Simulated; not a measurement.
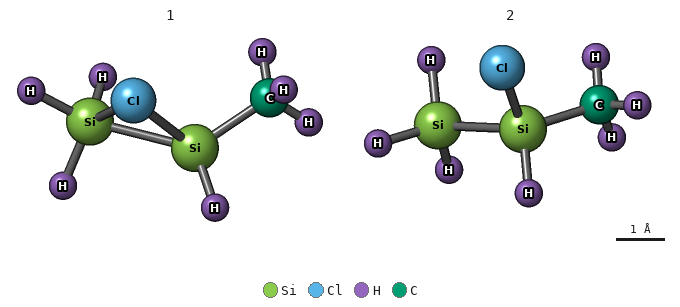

Two geometries of CH7ClSi2 (started from a transition state, displaced along its imaginary mode), drawn at one scale. One is the start of a relaxation, the other its converged end. Style: ball-and-stick. Shown at a tilt.

All numbers below come from RKS PBE0-D4/def2-TZVP. (force threshold 0.005 eV/Å; at most 200 steps)

### Which of the two is the end point?

Structure 2 is the relaxed one. Over 25 accepted moves (28 points after the start) the energy falls by 202.1 kJ/mol. The largest force component goes from 1.7 to 0.00073 eV/Å. The line search rejected the trial steps at points 7, 10, 18 of the run, counted from 0. The largest move after the best rigid fit is that of an H atom, 1.46 Å. By element the largest moves are H 1.46 Å, Cl 1.16 Å, Si 0.85 Å, C 0.27 Å. Near-neighbour distances that change, for instance: Cl–Si 2.339 → 3.557 Å, Cl–Si 2.261 → 2.072 Å, H–Si 1.535 → 1.487 Å, C–Si 1.900 → 1.864 Å. Bond angles that change, for instance: Si–Si–Cl 60.9° → 107.3°, Si–Si–H 141.4° → 110.4°, Si–Si–C 130.7° → 113.0°. The run took of the order of 6 core-minutes on a shared host.
